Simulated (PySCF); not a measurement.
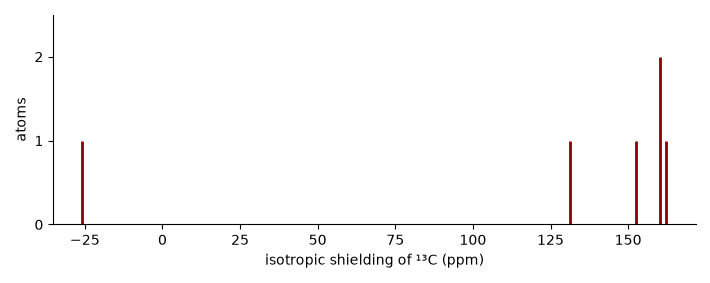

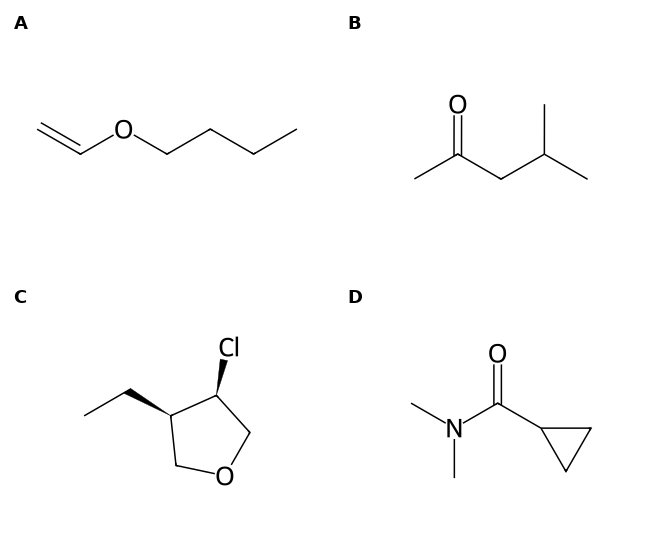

The sticks are computed shieldings of one of the molecules, for one fixed geometry (PBE0-D3(BJ)/def2-SVP) with near-equal lines merged to their mean. Low shielding means a high chemical shift. Method: GIAO PBE0/pcSseg-1 NMR shielding, non-relativistic, gas phase (PySCF 2.14.0).

> Which molecule gives this pattern?

B, `CC(=O)CC(C)C`. Its 6 C atoms give lines at −25.8, 131.2, 152.7, 160.3 (2 atoms), 162.3 ppm.

Run times: 4 timed runs behind this (PBE0/pcSseg-1 NMR shielding; inputs of 19 atoms) took 21 to 51 s of wall time each, on one thread (processor not recorded).
